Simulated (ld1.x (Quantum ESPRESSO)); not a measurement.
## Pseudopotential generation for Ag

Silver (Ag, Z = 47), core [Kr], reference valence 4d10 5s1 5p0, valence charge 11. Level asked for: ultrasoft potential, BLYP, scalar-relativistic, made with ld1.x (Quantum ESPRESSO) 7.5.

## Input file
```
 &input
   title='Ag', zed=47., rel=1, dft='BLYP', iswitch=3,
   config='[Kr] 4d10 5s1 5p0',
   nld=3, rlderiv=4.50, eminld=-3.0, emaxld=5.0, deld=0.02
 /
 &inputp
   pseudotype=3, tm=.true., lloc=-2, rcloc=1.60,
   nlcc=.false.,
   file_pseudopw='Ag.UPF', file_wfcaegen='ae.wfc', file_wfcncgen='nc.wfc', file_beta='beta', file_chi='chi', file_wfcusgen='us.wfc'
 /
6
5S  1  0   1.00   0.00  1.45  1.90  0.0
5S  1  0   0.00   0.05  1.45  1.90  0.0
5P  2  1   0.00   0.00  3.85  4.15  0.0
5P  2  1   0.00   0.25  3.85  4.15  0.0
4D  3  2  10.00   0.00  1.45  1.90  0.0
4D  3  2   0.00  -0.25  1.45  1.90  0.0
 &test
   configts(1)='4d10 5s1 5p0'
 /
```

Command:
```bash
ld1.x < Ag.in > Ag.out
```

## Log
```
     Program LD1 v.7.5
     --------------------------- All-electron run ----------------------------

     Ag
     scalar relativistic calculation

     atomic number is 47.00
     dft =BLYP   lsd =0 sic =0 latt =0  beta=0.20 tr2=1.0E-14
     Exchange-correlation= BLYP
                           (   1   3   1   3   0   0   0)
     mesh =1237 r(mesh) =  99.46963 a.u. xmin = -7.00 dx = 0.01250
     1 Ry =  13.60569312 eV, c = 137.03599908

     n l     nl                  e(Ry)          e(Ha)          e(eV)
     1 0     1S 1( 2.00)     -1862.0675      -931.0338    -25334.7190
     2 0     2S 1( 2.00)      -274.1619      -137.0809     -3730.1621
     2 1     2P 1( 6.00)      -245.9382      -122.9691     -3346.1600
     3 0     3S 1( 2.00)       -50.2381       -25.1190      -683.5240
     3 1     3P 1( 6.00)       -40.9706       -20.4853      -557.4333
     4 0     4S 1( 2.00)        -6.9791        -3.4896       -94.9559
     4 1     4P 1( 6.00)        -4.2959        -2.1480       -58.4492
     3 2     3D 1(10.00)       -26.3492       -13.1746      -358.4987
     4 2     4D 1(10.00)        -0.5391        -0.2696        -7.3355
     5 0     5S 1( 1.00)        -0.3274        -0.1637        -4.4539
     5 1     5P 1( 0.00)        -0.0568        -0.0284        -0.7733

     final scf error:  2.4E-15 reached in  32 iterations

     Etot =  -10633.242778 Ry,   -5316.621389 Ha, -144672.638139 eV

     Ekin =   11047.396662 Ry,    5523.698331 Ha,  150307.488797 eV
     Encl =  -25701.254406 Ry,  -12850.627203 Ha, -349683.380325 eV
     Eh   =    4319.931612 Ry,    2159.965806 Ha,   58775.663824 eV
     Exc  =    -299.316646 Ry,    -149.658323 Ha,   -4072.410435 eV

     normalization and overlap integrals

     s(1S/1S) =  1.000000  <r> =   0.0311  <r2> =    0.0013  r(max) =   0.0202
     s(2S/2S) =  1.000000  <r> =   0.1349  <r2> =    0.0215  r(max) =   0.1136
     s(2P/2P) =  1.000000  <r> =   0.1177  <r2> =    0.0169  r(max) =   0.0907
     s(3S/3S) =  1.000000  <r> =   0.3687  <r2> =    0.1555  r(max) =   0.3328
     s(3P/3P) =  1.000000  <r> =   0.3677  <r2> =    0.1570  r(max) =   0.3246
     s(4S/4S) =  1.000000  <r> =   0.9113  <r2> =    0.9418  r(max) =   0.8186
     s(4P/4P) =  1.000000  <r> =   1.0003  <r2> =    1.1489  r(max) =   0.8714
     s(3D/3D) =  1.000000  <r> =   0.3458  <r2> =    0.1425  r(max) =   0.2725
     s(4D/4D) =  1.000000  <r> =   1.4224  <r2> =    2.5287  r(max) =   1.0381
     s(5S/5S) =  1.000000  <r> =   3.1631  <r2> =   11.6825  r(max) =   2.4902
     s(5P/5P) =  1.000000  <r> =   5.3664  <r2> =   35.4527  r(max) =   3.8569

     ------------------------ End of All-electron run ------------------------

     --------------------- Generating US pseudopotential ---------------------

      Generating local potential from pseudized AE potential:
      Matching radius rcloc =   1.6000
      Enforcing V''(0)=0 (lloc=-2)

      Local pseudo, rcloc= 1.608 Estimated cut-off energy=    12.66 Ry

      Wfc   5S  rcut= 1.455  Using Troullier-Martins method
      Wfc-us  5S rcutus= 1.915  Estimated cut-off energy=    32.43 Ry

      Wfc   5S  rcut= 1.455  Using Troullier-Martins method
      Wfc-us  5S rcutus= 1.915  Estimated cut-off energy=    32.80 Ry

      Wfc   5P  rcut= 3.857  Using Troullier-Martins method
      Wfc-us  5P rcutus= 4.157  Estimated cut-off energy=     4.37 Ry

      Wfc   5P  rcut= 3.857  Using Troullier-Martins method
      Wfc-us  5P rcutus= 4.157  Estimated cut-off energy=     5.29 Ry

      Wfc   4D  rcut= 1.455  Using Troullier-Martins method
      Wfc-us  4D rcutus= 1.915  Estimated cut-off energy=    31.94 Ry

      Wfc   4D  rcut= 1.455  Using Troullier-Martins method
      Wfc-us  4D rcutus= 1.915  Estimated cut-off energy=    34.10 Ry

       Warning: n=1, l=0 expected 0 nodes, found 1
       Setting wfc to zero for this iteration
       (This warning will only be printed once per wavefunction)

       Zero norm: self consistency problem; state:  2 (l=  0, j=0.0)

     ------------------- End of pseudopotential generation -------------------

     --------------------------- All-electron run ----------------------------

     Ag
     scalar relativistic calculation

     atomic number is 47.00
     dft =BLYP   lsd =0 sic =0 latt =0  beta=0.20 tr2=1.0E-14
     Exchange-correlation= BLYP
                           (   1   3   1   3   0   0   0)
     mesh =1237 r(mesh) =  99.46963 a.u. xmin = -7.00 dx = 0.01250
     1 Ry =  13.60569312 eV, c = 137.03599908

     n l     nl                  e(Ry)          e(Ha)          e(eV)
     1 0     1S 1( 2.00)     -1862.0675      -931.0338    -25334.7190
     2 0     2S 1( 2.00)      -274.1619      -137.0809     -3730.1621
     2 1     2P 1( 6.00)      -245.9382      -122.9691     -3346.1600
     3 0     3S 1( 2.00)       -50.2381       -25.1190      -683.5240
     3 1     3P 1( 6.00)       -40.9706       -20.4853      -557.4333
     4 0     4S 1( 2.00)        -6.9791        -3.4896       -94.9559
     4 1     4P 1( 6.00)        -4.2959        -2.1480       -58.4492
     3 2     3D 1(10.00)       -26.3492       -13.1746      -358.4987
     4 2     4D 1(10.00)        -0.5391        -0.2696        -7.3355
     5 0     5S 1( 1.00)        -0.3274        -0.1637        -4.4539
     5 1     5P 1( 0.00)        -0.0568        -0.0284        -0.7733

     final scf error:  2.4E-15 reached in  32 iterations

     Etot =  -10633.242778 Ry,   -5316.621389 Ha, -144672.638139 eV

     Ekin =   11047.396662 Ry,    5523.698331 Ha,  150307.488797 eV
     Encl =  -25701.254406 Ry,  -12850.627203 Ha, -349683.380325 eV
     Eh   =    4319.931612 Ry,    2159.965806 Ha,   58775.663824 eV
     Exc  =    -299.316646 Ry,    -149.658323 Ha,   -4072.410435 eV

     normalization and overlap integrals

     s(1S/1S) =  1.000000  <r> =   0.0311  <r2> =    0.0013  r(max) =   0.0202
     s(2S/2S) =  1.000000  <r> =   0.1349  <r2> =    0.0215  r(max) =   0.1136
     s(2P/2P) =  1.000000  <r> =   0.1177  <r2> =    0.0169  r(max) =   0.0907
     s(3S/3S) =  1.000000  <r> =   0.3687  <r2> =    0.1555  r(max) =   0.3328
     s(3P/3P) =  1.000000  <r> =   0.3677  <r2> =    0.1570  r(max) =   0.3246
     s(4S/4S) =  1.000000  <r> =   0.9113  <r2> =    0.9418  r(max) =   0.8186
     s(4P/4P) =  1.000000  <r> =   1.0003  <r2> =    1.1489  r(max) =   0.8714
     s(3D/3D) =  1.000000  <r> =   0.3458  <r2> =    0.1425  r(max) =   0.2725
     s(4D/4D) =  1.000000  <r> =   1.4224  <r2> =    2.5287  r(max) =   1.0381
     s(5S/5S) =  1.000000  <r> =   3.1631  <r2> =   11.6825  r(max) =   2.4902
     s(5P/5P) =  1.000000  <r> =   5.3664  <r2> =   35.4527  r(max) =   3.8569

     ------------------------ End of All-electron run ------------------------

     Computing logarithmic derivative in   4.50921
       Zero norm: self consistency problem; state:  2 (l=  0, j=0.0)
       Zero norm: self consistency problem; state:  2 (l=  0, j=0.0)
       Zero norm: self consistency problem; state:  2 (l=  0, j=0.0)
       Zero norm: self consistency problem; state:  2 (l=  0, j=0.0)
       Zero norm: self consistency problem; state:  2 (l=  0, j=0.0)
       Zero norm: self consistency problem; state:  2 (l=  0, j=0.0)
       Zero norm: self consistency problem; state:  2 (l=  0, j=0.0)
       Zero norm: self consistency problem; state:  2 (l=  0, j=0.0)
       Zero norm: self consistency problem; state:  2 (l=  0, j=0.0)
       Zero norm: self consistency problem; state:  2 (l=  0, j=0.0)
       Zero norm: self consistency problem; state:  2 (l=  0, j=0.0)
       Zero norm: self consistency problem; state:  2 (l=  0, j=0.0)
       Zero norm: self consistency problem; state:  2 (l=  0, j=0.0)
       Zero norm: self consistency problem; state:  2 (l=  0, j=0.0)
       Zero norm: self consistency problem; state:  2 (l=  0, j=0.0)
       Zero norm: self consistency problem; state:  2 (l=  0, j=0.0)
       Zero norm: self consistency problem; state:  2 (l=  0, j=0.0)
       Zero norm: self consistency problem; state:  2 (l=  0, j=0.0)
       Zero norm: self consistency problem; state:  2 (l=  0, j=0.0)
       Zero norm: self consistency problem; state:  2 (l=  0, j=0.0)
       Zero norm: self consistency problem; state:  2 (l=  0, j=0.0)
       Zero norm: self consistency problem; state:  2 (l=  0, j=0.0)
       Zero norm: self consistency problem; state:  2 (l=  0, j=0.0)
       Zero norm: self consistency problem; state:  2 (l=  0, j=0.0)
       Zero norm: self consistency problem; state:  2 (l=  0, j=0.0)
       Zero norm: self consistency problem; state:  2 (l=  0, j=0.0)
       Zero norm: self consistency problem; state:  2 (l=  0, j=0.0)
       Zero norm: self consistency problem; state:  2 (l=  0, j=0.0)
       Zero norm: self consistency problem; state:  2 (l=  0, j=0.0)
       Zero norm: self consistency problem; state:  2 (l=  0, j=0.0)
       Zero norm: self consistency problem; state:  2 (l=  0, j=0.0)
       Zero norm: self consistency problem; state:  2 (l=  0, j=0.0)
       Zero norm: self consistency problem; state:  2 (l=  0, j=0.0)
       Zero norm: self consistency problem; state:  2 (l=  0, j=0.0)
       Zero norm: self consistency problem; state:  2 (l=  0, j=0.0)
       Zero norm: self consistency problem; state:  2 (l=  0, j=0.0)
       Zero norm: self consistency problem; state:  2 (l=  0, j=0.0)
       Zero norm: self consistency problem; state:  2 (l=  0, j=0.0)
       Zero norm: self consistency problem; state:  2 (l=  0, j=0.0)
       Zero norm: self consistency problem; state:  2 (l=  0, j=0.0)
       Zero norm: self consistency problem; state:  2 (l=  0, j=0.0)
       Zero norm: self consistency problem; state:  2 (l=  0, j=0.0)
       Zero norm: self consistency problem; state:  2 (l=  0, j=0.0)
       Zero norm: self consistency problem; state:  2 (l=  0, j=0.0)
       Zero norm: self consistency problem; state:  2 (l=  0, j=0.0)
       Zero norm: self consistency problem; state:  2 (l=  0, j=0.0)
       Zero norm: self consistency problem; state:  2 (l=  0, j=0.0)
       Zero norm: self consistency problem; state:  2 (l=  0, j=0.0)
       Zero norm: self consistency problem; state:  2 (l=  0, j=0.0)
       Zero norm: self consistency problem; state:  2 (l=  0, j=0.0)
       Zero norm: self consistency problem; state:  2 (l=  0, j=0.0)
       Zero norm: self consistency problem; state:  2 (l=  0, j=0.0)
       Zero norm: self consistency problem; state:  2 (l=  0, j=0.0)
       Zero norm: self consistency problem; state:  2 (l=  0, j=0.0)
       Zero norm: self consistency problem; state:  2 (l=  0, j=0.0)
       Zero norm: self consistency problem; state:  2 (l=  0, j=0.0)
       Zero norm: self consistency problem; state:  2 (l=  0, j=0.0)
       Zero norm: self consistency problem; state:  2 (l=  0, j=0.0)
       Zero norm: self consistency problem; state:  2 (l=  0, j=0.0)
       Zero norm: self consistency problem; state:  2 (l=  0, j=0.0)

 %%%%%%%%%%%%%%%%%%%%%%%%%%%%%%%%%%%%%%%%%%%%%%%%%%%%%%%%%%%%%%%%%%%%%%%%%%%%%%
     Error in routine run_pseudo (1):
     Errors in PS-KS equation
 %%%%%%%%%%%%%%%%%%%%%%%%%%%%%%%%%%%%%%%%%%%%%%%%%%%%%%%%%%%%%%%%%%%%%%%%%%%%%%

     stopping ...
```

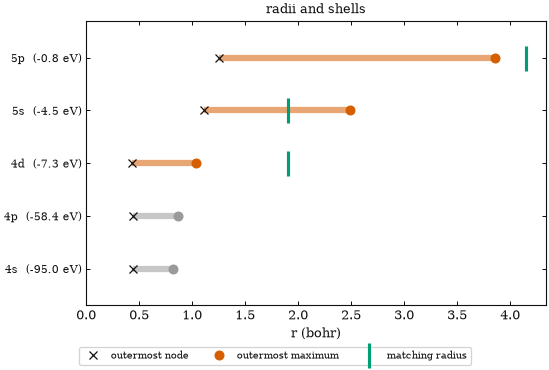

Outer shells of the all-electron reference atom: each bar runs from the outermost node (or the nucleus) to the outermost maximum of u(r); the tick is the radius chosen for the pseudo-wave. Shells without a tick have no pseudo-wave of their own. Levels, nodes and maxima are from ld1.x, scalar-relativistic.

- Radii against the shells: 4d: 1.90 bohr, outside the maximum; 5s: 1.90 bohr, between node and maximum; 5p: 4.15 bohr, outside the maximum.

## What the run reported

```
 quantity                      value
  outcome        ended with an error
 hardware  1 CPU thread, shared host
wall time                      1.2 s
```

## What went wrong

The generator stopped with the message “run_pseudo: Errors in PS-KS equation”. In words: the pseudo-atom solver did not find the valence states with the expected number of nodes, which is the usual sign of a ghost state.
